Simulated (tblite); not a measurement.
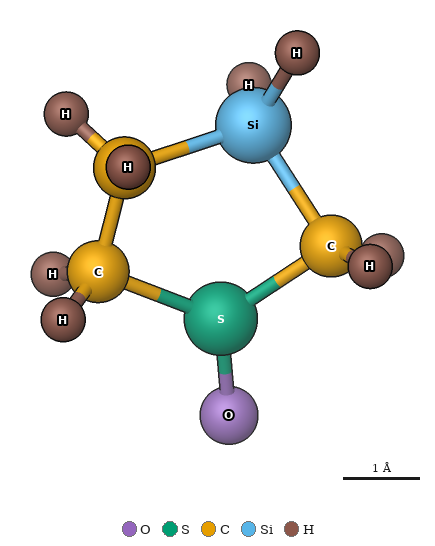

*The input geometry (ball-and-stick view, seen at a tilt).*

Bond lengths as drawn: C–C 1.49 Å, C–H 1.08 to 1.10 Å, C–S 1.85 to 1.89 Å, C–Si 1.90 to 1.92 Å, H–Si 1.45 to 1.47 Å and O–S 1.52 Å.

Run report: C₃H₈OSSi, saddle-point search

C₃H₈OSSi, computed with GFN2-xTB saddle search (eigenvector following) and harmonic vibrations, gas phase (tblite 0.8.0).

Input file:
```
{"job": {"xc": "GFN2-xTB", "basis": "xTB", "kind": "saddle"}, "charge": 0, "multiplicity": 1}
O     -1.184465    -2.665803    -0.627367
S     -0.550136    -1.342353    -0.215262
C     -1.543887     0.222443     0.147808
C     -0.494254     1.280902     0.257917
Si     1.198845     0.634352    -0.379134
C      1.227249    -1.153064     0.252989
H     -2.221660     0.186564     1.011413
H     -2.119973     0.232750    -0.771992
H     -0.379998     1.588005     1.297206
H     -0.786642     2.159857    -0.311444
H      1.349600     0.690164    -1.822090
H      2.255259     1.381514     0.326474
H      1.671674    -1.856396    -0.439603
H      1.578386    -1.358935     1.273085
```

The first line tells a small driver script what to run in tblite; the rest is the geometry in Å.

Run on 1 CPU thread, shared host.

Launched with:
```bash
OMP_NUM_THREADS=1 python <driver script> task.json out
```

What the program printed:
```
step      E/eV     max force
  0    -528.61703   4.7317
  1    -528.33145   4.1724
  2    -528.03157   3.3924
  3    -527.88291   1.9996
  4    -528.06329   3.8839
  5    -527.95622   1.3066
  6    -528.04568   0.8869
  7    -528.14509   0.7529
  8    -528.24432   0.6822
  9    -528.29693   0.5177
 10    -528.31325   0.3207
 11    -528.32130   0.2129
 12    -528.32632   0.2061
 13    -528.32989   0.1872
 14    -528.33224   0.1351
 15    -528.33304   0.0562
 16    -528.33326   0.0103
 17    -528.33326   0.0014
lowest wavenumbers (cm-1): -1191.8 59.4 146.8 218.4 275.4 367.0
```

Trajectory as extended XYZ (Å, eV, eV/Å), 12 frames, from step=0 to step=17:
```
14
Properties=species:S:1:pos:R:3:forces:R:3 step=0 energy=-528.61703
O    -1.1845   -2.6658   -0.6274    0.2040   0.5700   2.1750
S    -0.5501   -1.3424   -0.2153    0.1270   0.0180  -4.7300
C    -1.5439    0.2224    0.1478   -0.5320  -0.4660   1.3950
C    -0.4943    1.2809    0.2579    0.1820   0.0640  -0.0970
Si    1.1988    0.6344   -0.3791    0.1580   0.1010   0.2490
C     1.2272   -1.1531    0.2530   -0.0380  -0.4220   1.4090
H    -2.2217    0.1866    1.0114    0.1570  -0.1100  -0.1490
H    -2.1200    0.2327   -0.7720   -0.0330   0.1380   0.0430
H    -0.3800    1.5880    1.2972   -0.0130   0.0310   0.0000
H    -0.7866    2.1599   -0.3114   -0.0210   0.0710   0.0210
H     1.3496    0.6902   -1.8221   -0.0260  -0.0330  -0.0970
H     2.2553    1.3815    0.3265   -0.0610  -0.0070  -0.0670
H     1.6717   -1.8564   -0.4396    0.0890   0.0240   0.0620
H     1.5784   -1.3589    1.2731   -0.1950   0.0190  -0.2120
14
Properties=species:S:1:pos:R:3:forces:R:3 step=1 energy=-528.33145
O    -1.1277   -2.6284   -0.6689    0.1140   0.4740   1.9780
S    -0.5263   -1.3221   -0.1640    0.1460   0.0840  -4.1690
C    -1.5742    0.2558    0.1532   -0.2660  -0.4270   0.8020
C    -0.5064    1.2914    0.2856    0.1140  -0.0080  -0.0800
Si    1.1639    0.5967   -0.3877    0.1360   0.0440   0.2370
C     1.2810   -1.1801    0.2890   -0.2270  -0.2560   0.8240
H    -2.3009    0.2288    0.9675    0.1450  -0.1450  -0.0240
H    -2.0760    0.2426   -0.8171   -0.0050   0.1250   0.2880
H    -0.3887    1.5847    1.3285    0.0130   0.0030  -0.0220
H    -0.7661    2.1872   -0.2775   -0.0290  -0.0150   0.0480
H     1.2708    0.6480   -1.8392   -0.0070  -0.0590   0.0190
H     2.2121    1.3808    0.2848    0.0290   0.0490  -0.0560
H     1.6708   -1.8874   -0.4400    0.0550   0.1340   0.2080
H     1.6675   -1.3981    1.2857   -0.2170  -0.0030  -0.0530
14
Properties=species:S:1:pos:R:3:forces:R:3 step=3 energy=-527.88291
O    -1.0370   -2.5493   -0.7507    0.1100   0.4730   1.1510
S    -0.4886   -1.2902   -0.0845   -0.3560  -0.3570  -1.9350
C    -1.5923    0.3037    0.1302    0.1840  -0.3780   0.0750
C    -0.5154    1.3087    0.3436    0.1010   0.0120  -0.0860
Si    1.1043    0.5397   -0.4101    0.2210   0.1130   0.1660
C     1.3491   -1.2030    0.3395   -0.3040   0.1630  -0.0290
H    -2.3849    0.2457    0.8754    0.2710  -0.2510   0.0460
H    -2.0043    0.2914   -0.8832   -0.0290   0.1280   0.3270
H    -0.3974    1.5423    1.4028    0.0280  -0.0380  -0.1030
H    -0.7311    2.2436   -0.1762   -0.0450  -0.0970   0.0770
H     1.1168    0.5246   -1.8713    0.0630  -0.0040   0.1300
H     2.1518    1.4123    0.1553    0.0880   0.0210  -0.0570
H     1.6923   -1.9270   -0.3957    0.0640   0.1630   0.1620
H     1.7368   -1.4423    1.3250   -0.3970   0.0520   0.0760
14
Properties=species:S:1:pos:R:3:forces:R:3 step=4 energy=-528.06329
O    -1.0346   -2.5699   -0.7191    0.4560   0.9130  -0.5450
S    -0.5009   -1.3154   -0.0433   -1.7370  -1.9410   2.8810
C    -1.5578    0.3039    0.0885    0.5200  -0.2100  -1.1880
C    -0.4960    1.3134    0.3707    0.2640   0.0660  -0.1170
Si    1.1079    0.5530   -0.4132    0.5440   0.4770   0.2150
C     1.3416   -1.1829    0.3254   -0.0050   0.6040  -1.3430
H    -2.3658    0.1978    0.8147    0.4380  -0.3670  -0.0580
H    -1.9538    0.3464   -0.9270   -0.1730   0.2780   0.1740
H    -0.3982    1.5025    1.4428    0.0480  -0.0880  -0.1810
H    -0.7157    2.2690   -0.1092   -0.0760  -0.0430   0.1110
H     1.0253    0.4852   -1.8798    0.0730   0.0290   0.2290
H     2.1651    1.4446    0.0963    0.0980  -0.0030  -0.1040
H     1.7142   -1.9162   -0.3790    0.2310   0.1070  -0.0010
H     1.6686   -1.4315    1.3321   -0.6790   0.1790  -0.0730
14
Properties=species:S:1:pos:R:3:forces:R:3 step=6 energy=-528.04568
O    -1.0761   -2.5793   -0.6771   -0.1170  -0.0660   0.5380
S    -0.5079   -1.3087   -0.0922   -0.1100  -0.0110  -0.8800
C    -1.5565    0.2807    0.1001    0.1330  -0.2260   0.0680
C    -0.4961    1.3054    0.3381    0.0630  -0.0220  -0.0370
Si    1.1326    0.5711   -0.4037    0.1460   0.1050   0.0610
C     1.3233   -1.1826    0.3074   -0.2590   0.1050  -0.0380
H    -2.3384    0.1934    0.8535    0.2240  -0.1900   0.0560
H    -1.9970    0.3237   -0.8953   -0.0450   0.0780   0.1380
H    -0.3926    1.5232    1.4018    0.0400  -0.0620  -0.0700
H    -0.7381    2.2461   -0.1580   -0.0280  -0.0850   0.0370
H     1.0931    0.5385   -1.8628    0.1080   0.0180   0.0840
H     2.1771    1.4224    0.1715    0.1810   0.0890  -0.0290
H     1.7012   -1.9205   -0.3936    0.0700   0.1800   0.0450
H     1.6754   -1.4133    1.3103   -0.4070   0.0870   0.0270
14
Properties=species:S:1:pos:R:3:forces:R:3 step=7 energy=-528.14509
O    -1.1077   -2.6207   -0.6184   -0.0870   0.0070   0.4690
S    -0.5231   -1.3267   -0.0961   -0.1010  -0.1030  -0.7390
C    -1.5386    0.2665    0.0868    0.0500  -0.1470   0.0560
C    -0.4856    1.3015    0.3310    0.0420  -0.0300  -0.0310
Si    1.1576    0.5987   -0.3940    0.1140   0.0870   0.0500
C     1.2973   -1.1700    0.2802   -0.1860   0.0550  -0.0070
H    -2.3086    0.1689    0.8513    0.1820  -0.1430   0.0400
H    -1.9993    0.3356   -0.8979   -0.0290   0.0480   0.1150
H    -0.3901    1.5178    1.3954    0.0370  -0.0650  -0.0470
H    -0.7418    2.2402   -0.1614   -0.0250  -0.0750   0.0290
H     1.1066    0.5522   -1.8516    0.1140   0.0410   0.0490
H     2.2011    1.4366    0.1967    0.1680   0.0700  -0.0320
H     1.7055   -1.8994   -0.4129    0.0580   0.1720   0.0430
H     1.6267   -1.4012    1.2910   -0.3380   0.0840   0.0040
14
Properties=species:S:1:pos:R:3:forces:R:3 step=9 energy=-528.29693
O    -1.1969   -2.7142   -0.4661    0.0500   0.1980   0.3050
S    -0.5706   -1.3801   -0.0952   -0.0630  -0.1640  -0.4870
C    -1.5132    0.2347    0.0509   -0.0640  -0.0370   0.0790
C    -0.4633    1.2768    0.3141   -0.0100  -0.0030  -0.0110
Si    1.2115    0.6603   -0.3919    0.0030  -0.0050   0.0280
C     1.2337   -1.1328    0.2204   -0.0050  -0.0790   0.0460
H    -2.2537    0.1216    0.8411    0.0450  -0.0220  -0.0010
H    -2.0131    0.3544   -0.9088    0.0140  -0.0010   0.0420
H    -0.3657    1.4529    1.3861    0.0060  -0.0280  -0.0240
H    -0.7551    2.2244   -0.1390   -0.0070  -0.0530   0.0190
H     1.1938    0.6292   -1.8510    0.0650   0.0580   0.0020
H     2.2708    1.4571    0.2241    0.0670   0.0000  -0.0210
H     1.7226   -1.8437   -0.4394   -0.0120   0.1030   0.0690
H     1.4994   -1.3405    1.2547   -0.0860   0.0330  -0.0480
14
Properties=species:S:1:pos:R:3:forces:R:3 step=10 energy=-528.31325
O    -1.2320   -2.7451   -0.3777    0.1140   0.2650   0.1400
S    -0.5886   -1.3999   -0.0760   -0.0820  -0.1860  -0.1200
C    -1.5133    0.2267    0.0352    0.0050  -0.0350   0.0230
C    -0.4626    1.2679    0.3071   -0.0010  -0.0130   0.0020
Si    1.2252    0.6774   -0.3895    0.0060   0.0030   0.0040
C     1.2218   -1.1258    0.1923   -0.0670  -0.0010  -0.0380
H    -2.2536    0.1174    0.8241   -0.0030  -0.0130   0.0140
H    -2.0103    0.3521   -0.9229   -0.0100   0.0070  -0.0350
H    -0.3666    1.4287    1.3816    0.0000  -0.0110  -0.0140
H    -0.7635    2.2178   -0.1331   -0.0010  -0.0210   0.0090
H     1.2411    0.6922   -1.8507    0.0300   0.0330   0.0200
H     2.2974    1.4449    0.2462   -0.0040  -0.0230  -0.0190
H     1.7195   -1.8291   -0.4620    0.0340   0.0020  -0.0210
H     1.4856   -1.3252    1.2254   -0.0210  -0.0070   0.0340
14
Properties=species:S:1:pos:R:3:forces:R:3 step=12 energy=-528.32632
O    -1.2645   -2.7663   -0.1815    0.0860   0.1790   0.0550
S    -0.6007   -1.4094   -0.0248   -0.0680  -0.1430  -0.0370
C    -1.5152    0.2231    0.0035   -0.0090  -0.0110  -0.0040
C    -0.4694    1.2622    0.3036   -0.0050  -0.0030   0.0040
Si    1.2328    0.6936   -0.3738    0.0030  -0.0060  -0.0100
C     1.2182   -1.1307    0.1441   -0.0100  -0.0090  -0.0050
H    -2.2887    0.1305    0.7637    0.0170  -0.0050  -0.0190
H    -1.9717    0.3415   -0.9776    0.0120  -0.0040   0.0130
H    -0.3896    1.4054    1.3818   -0.0020  -0.0060  -0.0060
H    -0.7702    2.2168   -0.1258    0.0000  -0.0050   0.0060
H     1.2860    0.7806   -1.8330    0.0070   0.0090   0.0250
H     2.3052    1.4193    0.3066   -0.0080  -0.0100  -0.0050
H     1.6977   -1.8129   -0.5481   -0.0060   0.0120   0.0070
H     1.5300   -1.3538    1.1612   -0.0170   0.0010  -0.0230
14
Properties=species:S:1:pos:R:3:forces:R:3 step=13 energy=-528.32989
O    -1.2748   -2.7721   -0.0822    0.0810   0.1640   0.0400
S    -0.6050   -1.4121    0.0007   -0.0670  -0.1360  -0.0410
C    -1.5143    0.2227   -0.0148   -0.0150  -0.0060  -0.0020
C    -0.4722    1.2595    0.3054   -0.0080   0.0000   0.0050
Si    1.2345    0.7003   -0.3672    0.0010  -0.0070  -0.0060
C     1.2170   -1.1327    0.1220   -0.0010  -0.0120   0.0060
H    -2.3085    0.1376    0.7251    0.0260  -0.0030  -0.0260
H    -1.9436    0.3375   -1.0095    0.0180  -0.0070   0.0310
H    -0.4004    1.3875    1.3862   -0.0020  -0.0040  -0.0090
H    -0.7723    2.2192   -0.1133    0.0010  -0.0050   0.0050
H     1.2973    0.8171   -1.8241    0.0030   0.0030   0.0180
H     2.3063    1.4087    0.3310   -0.0070  -0.0050  -0.0030
H     1.6829   -1.8064   -0.5885   -0.0130   0.0150   0.0150
H     1.5531   -1.3670    1.1293   -0.0160   0.0020  -0.0320
14
Properties=species:S:1:pos:R:3:forces:R:3 step=15 energy=-528.33304
O    -1.2840   -2.7720    0.0694    0.0200   0.0420   0.0210
S    -0.6107   -1.4154    0.0403   -0.0150  -0.0270  -0.0470
C    -1.5110    0.2208   -0.0400   -0.0140  -0.0020   0.0040
C    -0.4775    1.2576    0.3063   -0.0080   0.0010   0.0030
Si    1.2369    0.7092   -0.3539   -0.0040  -0.0040   0.0030
C     1.2138   -1.1370    0.0860   -0.0040  -0.0060   0.0100
H    -2.3334    0.1459    0.6689    0.0180   0.0000  -0.0140
H    -1.8999    0.3262   -1.0521    0.0100  -0.0050   0.0240
H    -0.4203    1.3700    1.3896   -0.0010  -0.0010  -0.0070
H    -0.7765    2.2216   -0.1034    0.0010  -0.0040   0.0020
H     1.3181    0.8704   -1.8052    0.0010   0.0000  -0.0030
H     2.3036    1.3915    0.3755    0.0020   0.0020   0.0030
H     1.6537   -1.7952   -0.6550   -0.0050   0.0050   0.0050
H     1.5871   -1.3937    1.0736   -0.0010  -0.0010  -0.0050
14
Properties=species:S:1:pos:R:3:forces:R:3 step=17 energy=-528.33326
O    -1.2855   -2.7698    0.1150    0.0010   0.0010   0.0000
S    -0.6118   -1.4156    0.0529   -0.0010  -0.0010   0.0000
C    -1.5103    0.2194   -0.0456    0.0000   0.0000   0.0000
C    -0.4802    1.2583    0.3039    0.0000   0.0000   0.0000
Si    1.2381    0.7116   -0.3473    0.0000   0.0000   0.0000
C     1.2127   -1.1394    0.0732    0.0000   0.0000   0.0000
H    -2.3374    0.1470    0.6569    0.0000   0.0000   0.0000
H    -1.8909    0.3203   -1.0605    0.0000   0.0000   0.0000
H    -0.4288    1.3723    1.3871    0.0000   0.0000   0.0000
H    -0.7784    2.2211   -0.1088    0.0000   0.0000   0.0000
H     1.3301    0.8872   -1.7967    0.0000   0.0000   0.0000
H     2.3009    1.3849    0.3963    0.0000   0.0000   0.0000
H     1.6431   -1.7904   -0.6796    0.0000   0.0000   0.0000
H     1.5983   -1.4067    1.0531    0.0000   0.0000   0.0000
```

Results in brief:

```csv
quantity,value
outcome,converged
total energy,−528.3333 eV
point group,C1
wall time,3.6 s
peak memory,0.19 GiB
```

Hardware: one thread of Intel Xeon Platinum 8488C. The machine was shared with other jobs.
